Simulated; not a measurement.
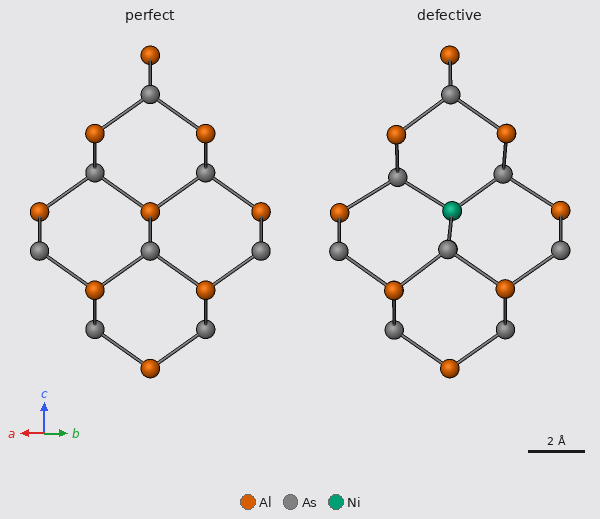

Left: perfect AlAs. Right: the same region with one point defect, after relaxing the atoms in a supercell of 64 sites. Style: ball-and-stick. Shown: the atoms within 6.0 Å of one point, in a slice 4.2 Å thick across the line of sight, along [110].

Computed with an electronic-structure code, DFT, PBEsol, PAW, plane waves. Set-up: plane-wave cutoff 420 eV; k-point mesh 1 × 1 × 1; mesh shifted by (0.25, 0.25, 0.25); no spin polarisation. Fermi-Dirac smearing of 0.01 eV. A uniform background neutralises the charged cell. The axes drawn are those of the host's conventional cell.

What kind of defect was made?

An aluminium atom is replaced by nickel.

The charge state of the cell is +1.

What does the relaxation do around it?

In the host the Al atom has 4 As at 2.46 Å; the Ni atom ends with 4 As at 2.28 to 2.32 Å. Of the host's atoms, an arsenic atom moves furthest from its site, by 0.20 Å. The Ni atom itself moves 0.07 Å from where it was put.

Limits of the set-up: an element that often carries a moment was run without spin polarisation; the cell is charged, on a uniform background, and energies carry no finite-size correction.

Run time: the PBEsol relaxation behind this (64 atoms in its input) needed 5.8 s on one NVIDIA GB300 GPU, with 8 threads of Arm Neoverse V2. Launch command: `dft run in.yaml --threads 8 --pin off --max-ram 118750MiB --runs-dir r --events-out ev --progress --plain --backend cuda --devices 0,`. The machine was shared with other jobs. The program was a development build.
